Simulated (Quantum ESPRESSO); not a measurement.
# Bands of Bi along high-symmetry lines

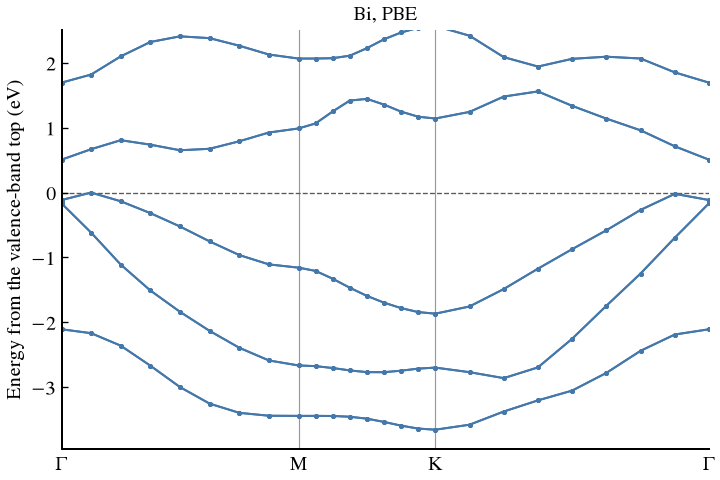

A single layer of Bi with a hexagonal cell, 1.7 Å from its lowest to its highest nuclei; a = 4.360 Å in the plane. The bands below were calculated in Quantum ESPRESSO with the PBE functional and spin–orbit coupling (a plane-wave cutoff of 1034 eV). Dots are the computed points. Zero is the top of the valence band.

Along this path the valence-band top lies between Γ and M (about 13 % of the way from Γ) and the conduction-band bottom at Γ. That makes an indirect gap of 0.51 eV. Vertical transitions start at 0.62 eV, at Γ. The top valence bands (3 of them) reach down to −3.7 eV. PBE as a rule gives too small a gap, so the measured one is probably larger.

Measured cost of this study's runs, whether or not they are used above (Quantum ESPRESSO's pw.x, PBE, spin-orbit, Bi, 2 atoms, cutoff 76 Ry), all on 4 MPI ranks of Arm Neoverse V1, shared host:

| run | k-mesh | wall time |
| --- | --- | --- |
| SCF | 9×9×1 | 2 min |
| bands at fixed density | – | 82 s |

Each time is that of one step. Some steps read the files of earlier runs, which need not all be listed here.

[This study's Quantum ESPRESSO runs used version 7.5.]
